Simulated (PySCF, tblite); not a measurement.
# C₅H₁₆BNSi₂: geometry, infrared bands and NMR shifts

Wanted: the infrared bands and NMR shifts of C₅H₁₆BNSi₂ (`C[Si@@](BN)(C[SiH3])C1CC1`), by calculation.

The runs use tblite 0.8.0 and PySCF 2.14.0, with density-fitted response routines of our own; the level of theory stands in each step. All values are computed, except where a source is named. Atoms are numbered from 0 throughout.

## 1. The molecule as given

25 atoms, charge 0, multiplicity 1; geometry from: force field or distance geometry start.

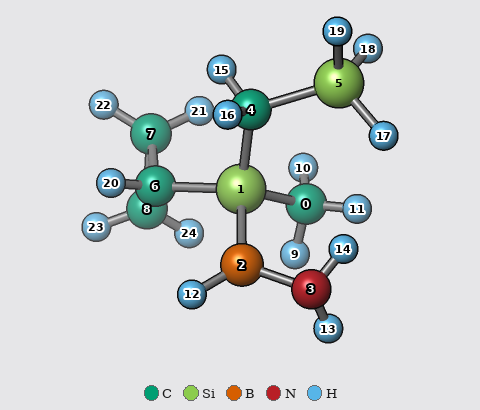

The starting geometry (carbon teal, silicon green, boron orange, nitrogen red, hydrogen blue), atoms numbered; sticks join atoms by distance.

## 2. Optimising the geometry with GFN2-xTB

Job settings and geometry (Å):

```
{"job": {"kind": "relax", "xc": "GFN2-xTB", "basis": "xTB"}, "charge": 0, "multiplicity": 1}
C     -0.809900    -0.267300    -1.329800
Si    -0.136800    -0.140300     0.378900
B     -0.854600    -1.635300     1.423900
N     -0.880400    -2.981100     0.709000
C      1.713900    -0.146900     0.474600
Si     2.543600    -1.161800    -0.831300
C     -0.696500     1.442100     1.217700
C     -0.332400     2.677900     0.406800
C     -1.779900     2.248500     0.586000
H     -1.938700    -0.277300    -1.236600
H     -0.591400     0.640000    -1.938300
H     -0.551100    -1.207700    -1.836300
H     -1.368000    -1.475500     2.495200
H     -1.799600    -3.156600     0.241100
H     -0.159700    -2.924300    -0.033200
H      2.072700     0.915100     0.442600
H      2.035900    -0.552100     1.461500
H      1.984800    -2.493600    -1.020300
H      2.671000    -0.459700    -2.121800
H      3.947300    -1.370900    -0.364500
H     -0.447000     1.582900     2.298600
H      0.070300     2.469900    -0.603500
H     -0.003500     3.584100     0.960100
H     -2.364400     2.872500     1.285700
H     -2.336600     1.841300    -0.278100
```

On the command line:

```sh
$ OMP_NUM_THREADS=1 python probes_run.py task.json out
```

This one command runs all jobs of the session in turn.

The program printed:

```text
step      E/eV     max force
  0    -717.89101    2.424
  1    -718.32089    1.421
  2    -718.51192    0.872
  3    -718.58208    0.973
  4    -718.70667    0.946
  5    -718.79878    0.872
  6    -718.91039    0.943
  7    -719.00114    0.862
  8    -719.10528    0.641
  9    -719.17722    0.613
 10    -719.23191    1.488
 11    -719.29723    0.650
 12    -719.33789    0.394
 13    -719.38992    0.359
 14    -719.41295    0.334
 15    -719.44509    0.218
 16    -719.45462    0.214
 17    -719.46372    0.224
 18    -719.47036    0.237
 19    -719.47462    0.138
 20    -719.47707    0.123
 21    -719.47950    0.142
 22    -719.48255    0.139
 23    -719.48559    0.133
 24    -719.48846    0.126
 25    -719.49163    0.137
 26    -719.49560    0.148
 27    -719.50055    0.159
 28    -719.50587    0.182
 29    -719.51066    0.154
 30    -719.51497    0.140
 31    -719.51887    0.133
 32    -719.52191    0.123
 33    -719.52437    0.114
 34    -719.52662    0.117
 35    -719.52865    0.141
 36    -719.53024    0.107
 37    -719.53141    0.081
 38    -719.53248    0.076
 39    -719.53375    0.130
 40    -719.53533    0.176
 41    -719.53721    0.154
 42    -719.53901    0.075
 43    -719.54021    0.069
 44    -719.54117    0.070
 45    -719.54201    0.081
 46    -719.54265    0.056
 47    -719.54305    0.045
 48    -719.54330    0.035
 49    -719.54352    0.031
 50    -719.54377    0.030
 51    -719.54398    0.033
 52    -719.54411    0.024
 53    -719.54420    0.021
 54    -719.54432    0.024
 55    -719.54455    0.041
 56    -719.54493    0.057
 57    -719.54537    0.048
 58    -719.54571    0.039
 59    -719.54593    0.031
 60    -719.54612    0.033
 61    -719.54633    0.038
 62    -719.54662    0.042
 63    -719.54692    0.043
 64    -719.54719    0.039
 65    -719.54742    0.031
 66    -719.54763    0.030
 67    -719.54782    0.027
 68    -719.54799    0.031
 69    -719.54816    0.032
 70    -719.54835    0.038
 71    -719.54859    0.046
 72    -719.54885    0.038
 73    -719.54904    0.029
 74    -719.54916    0.023
 75    -719.54926    0.023
 76    -719.54937    0.023
 77    -719.54951    0.030
 78    -719.54969    0.030
 79    -719.54986    0.031
 80    -719.55001    0.028
 81    -719.55017    0.026
 82    -719.55034    0.035
 83    -719.55054    0.037
 84    -719.55076    0.038
 85    -719.55100    0.044
 86    -719.55129    0.046
 87    -719.55167    0.048
 88    -719.55214    0.045
 89    -719.55261    0.049
 90    -719.55299    0.032
 91    -719.55328    0.032
 92    -719.55355    0.030
 93    -719.55383    0.034
 94    -719.55411    0.038
 95    -719.55434    0.041
 96    -719.55454    0.029
 97    -719.55473    0.026
 98    -719.55486    0.026
 99    -719.55503    0.025
100    -719.55516    0.027
101    -719.55532    0.027
102    -719.55550    0.025
103    -719.55572    0.030
104    -719.55594    0.030
105    -719.55614    0.024
106    -719.55630    0.023
107    -719.55644    0.025
108    -719.55659    0.026
109    -719.55679    0.024
110    -719.55698    0.028
111    -719.55715    0.036
112    -719.55733    0.026
113    -719.55753    0.029
114    -719.55773    0.028
115    -719.55791    0.030
116    -719.55810    0.036
117    -719.55832    0.044
118    -719.55864    0.041
119    -719.55909    0.047
120    -719.55948    0.054
121    -719.55991    0.067
122    -719.56031    0.065
123    -719.56062    0.056
124    -719.56092    0.045
125    -719.56125    0.046
126    -719.56167    0.057
127    -719.56207    0.071
128    -719.56265    0.059
129    -719.56301    0.040
130    -719.56331    0.033
131    -719.56357    0.033
132    -719.56384    0.034
133    -719.56413    0.040
134    -719.56444    0.048
135    -719.56485    0.050
136    -719.56548    0.043
137    -719.56573    0.040
138    -719.56602    0.029
139    -719.56620    0.027
140    -719.56638    0.027
141    -719.56657    0.036
142    -719.56678    0.038
143    -719.56699    0.033
144    -719.56718    0.025
145    -719.56731    0.026
146    -719.56744    0.024
147    -719.56755    0.024
148    -719.56766    0.027
149    -719.56780    0.029
150    -719.56797    0.028
151    -719.56811    0.023
152    -719.56822    0.018
153    -719.56830    0.024
154    -719.56838    0.022
155    -719.56846    0.020
156    -719.56855    0.018
157    -719.56864    0.022
158    -719.56878    0.027
159    -719.56897    0.032
160    -719.56919    0.026
161    -719.56938    0.022
162    -719.56951    0.026
163    -719.56962    0.023
164    -719.56973    0.020
165    -719.56981    0.015
166    -719.56987    0.014
167    -719.56991    0.017
168    -719.56995    0.014
169    -719.56999    0.012
170    -719.57003    0.013
171    -719.57008    0.017
172    -719.57013    0.017
173    -719.57018    0.014
174    -719.57022    0.012
175    -719.57028    0.015
176    -719.57034    0.017
177    -719.57040    0.017
178    -719.57045    0.015
179    -719.57051    0.014
180    -719.57057    0.015
181    -719.57062    0.015
182    -719.57066    0.014
183    -719.57069    0.016
184    -719.57073    0.019
185    -719.57078    0.021
186    -719.57085    0.016
187    -719.57089    0.016
188    -719.57093    0.016
189    -719.57097    0.018
190    -719.57102    0.015
191    -719.57105    0.010
192    -719.57108    0.012
193    -719.57112    0.016
194    -719.57115    0.014
195    -719.57118    0.008
```

It took 3.7 s on 1 thread of Arm Neoverse N1, shared host; peak memory 0.19 GiB.

Step by step: (not every step is listed)

| step | energy from step 0 (eV) | largest force (eV/Å) |
| --- | --- | --- |
| 0 | 0.0000 | 2.4240 |
| 1 | -0.4299 | 1.4212 |
| 2 | -0.6209 | 0.8718 |
| 3 | -0.6911 | 0.9731 |
| 4 | -0.8157 | 0.9461 |
| 5 | -0.9078 | 0.8722 |
| 6 | -1.0194 | 0.9428 |
| 7 | -1.1101 | 0.8621 |
| 8 | -1.2143 | 0.6414 |
| 26 | -1.6046 | 0.1476 |
| 44 | -1.6502 | 0.0701 |
| 62 | -1.6556 | 0.0417 |
| 80 | -1.6590 | 0.0277 |
| 98 | -1.6638 | 0.0256 |
| 116 | -1.6671 | 0.0357 |
| 134 | -1.6734 | 0.0481 |
| 152 | -1.6772 | 0.0177 |
| 170 | -1.6790 | 0.0135 |
| 188 | -1.6799 | 0.0163 |
| 190 | -1.6800 | 0.0152 |
| 191 | -1.6800 | 0.0105 |
| 192 | -1.6801 | 0.0124 |
| 193 | -1.6801 | 0.0162 |
| 194 | -1.6801 | 0.0145 |
| 195 | -1.6802 | 0.0085 |

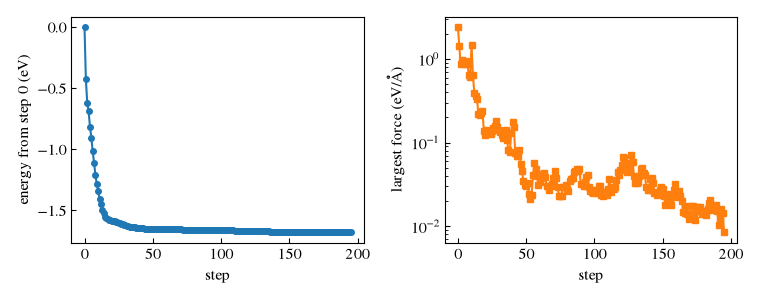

Energy and force, step by step.

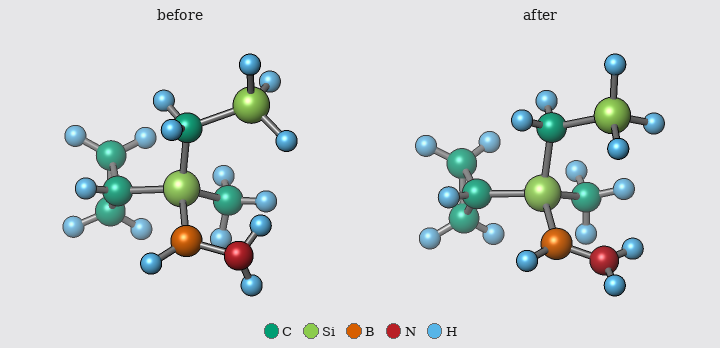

Before and after, at one scale.

Close pairs (by a distance rule), those that changed most:

| bond | before (Å) | after (Å) | change (Å) |
| --- | --- | --- | --- |
| B2–N3 | 1.524 | 1.379 | -0.145 |
| C0–Si1 | 1.841 | 1.921 | +0.080 |
| Si1–C4 | 1.853 | 1.932 | +0.079 |
| C0–H9 | 1.133 | 1.087 | -0.046 |
| C4–Si5 | 1.850 | 1.890 | +0.040 |
| N3–H13 | 1.046 | 1.008 | -0.038 |
| C6–H20 | 1.118 | 1.085 | -0.033 |
| C4–H15 | 1.121 | 1.090 | -0.031 |

The next job starts from the end point, and lists it.

## 3. Vibrational analysis with GFN2-xTB

Job settings and geometry (Å):

```
{"job": {"kind": "ir", "xc": "GFN2-xTB", "basis": "xTB"}, "charge": 0, "multiplicity": 1}
C     -0.747466     0.049297    -1.515165
Si    -0.170847    -0.098708     0.311655
B     -0.806746    -1.747966     1.177495
N     -0.994001    -2.880991     0.413993
C      1.758284    -0.030301     0.236866
Si     2.606740    -1.553292    -0.493404
C     -0.677388     1.509704     1.201780
C     -0.469454     2.861106     0.578758
C     -1.852865     2.328646     0.749737
H     -1.826755    -0.042208    -1.601943
H     -0.462862     0.998478    -1.958847
H     -0.304671    -0.734764    -2.122912
H     -1.020102    -1.861393     2.328802
H     -1.285650    -3.773923     0.779435
H     -0.840861    -2.911476    -0.580990
H      2.063246     0.853951    -0.322897
H      2.132421     0.115653     1.250586
H      2.280705    -2.741674     0.305417
H      2.167789    -1.793672    -1.873653
H      4.065404    -1.388478    -0.507301
H     -0.537426     1.487821     2.277605
H     -0.061740     2.907197    -0.419696
H     -0.150273     3.678906     1.208857
H     -2.489917     2.780002     1.496796
H     -2.386501     2.012228    -0.133147
```

The program printed:

```text
mode    cm-1     km/mol
  1     -15.1      5.16
  2      33.8      0.14
  3      41.5      0.64
  4      87.7      0.11
  5      89.9      1.06
  6     111.0      0.62
  7     122.7      1.03
  8     140.8      1.17
  9     160.9      0.69
 10     173.9      2.10
 11     203.0      2.29
 12     260.4      5.17
 13     282.2      8.44
 14     338.9      6.49
 15     487.0     14.04
 16     488.4     15.85
 17     506.4      6.79
 18     575.5     13.67
 19     645.8     29.44
 20     665.0     17.04
 21     671.2    197.18
 22     686.3     68.38
 23     738.4    131.76
 24     786.0     88.40
 25     792.6     26.05
 26     803.3    246.78
 27     807.5    125.15
 28     809.6    465.41
 29     811.7    158.70
 30     816.8    101.05
 31     833.0      7.11
 32     844.4     13.98
 33     886.7      1.90
 34     960.4      0.96
 35    1003.7     40.76
 36    1011.1      7.41
 37    1019.1      6.27
 38    1067.6      2.39
 39    1068.5      0.86
 40    1104.6     52.48
 41    1116.3      3.62
 42    1124.3     83.27
 43    1163.4      0.20
 44    1248.8      2.80
 45    1347.0     12.10
 46    1364.8     39.94
 47    1369.8     21.36
 48    1449.6      0.51
 49    1453.6      0.52
 50    1489.5      2.64
 51    1501.6      0.48
 52    1503.6      0.41
 53    1555.7     60.59
 54    2208.7    443.42
 55    2211.1    426.68
 56    2224.1    147.64
 57    2584.1    154.09
 58    2970.8     42.10
 59    2979.9     16.79
 60    3014.0     45.06
 61    3028.6     47.44
 62    3032.8     36.87
 63    3039.9     19.47
 64    3068.5     18.49
 65    3075.9     49.99
 66    3085.4     40.50
 67    3098.5     71.28
 68    3460.7      0.72
 69    3494.2      2.56
```

It took 2.6 s on 1 thread of Arm Neoverse N1, shared host; peak memory 0.19 GiB.

Which atoms move in the most intense modes:

| cm⁻¹ | km/mol | atoms |
| --- | --- | --- |
| 671 | 197.2 | H13 41 %, H14 30 %, N3 20 % |
| 803 | 246.8 | H17 41 %, H19 28 % |
| 810 | 465.4 | H19 30 %, H18 30 %, Si5 14 % |
| 812 | 158.7 | H18 12 %, H22 12 %, H21 11 %, H23 11 % |
| 2209 | 443.4 | H17 55 %, H18 41 % |
| 2211 | 426.7 | H19 41 %, H18 30 %, H17 25 % |
| 2224 | 147.6 | H19 56 %, H18 26 %, H17 17 % |
| 2584 | 154.1 | H12 92 % |

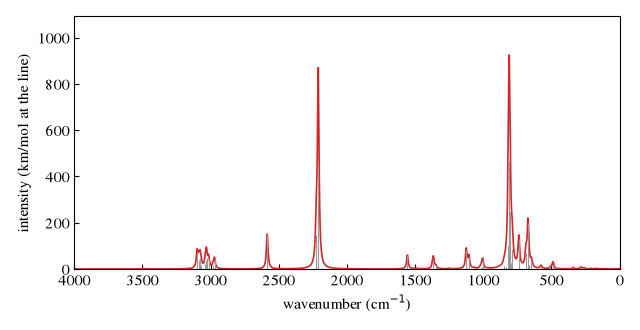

The infrared spectrum from these modes, unscaled. Lines are broadened to a width of 14 cm⁻¹ (Lorentzian).

(Part 1 of 2 ends here.)
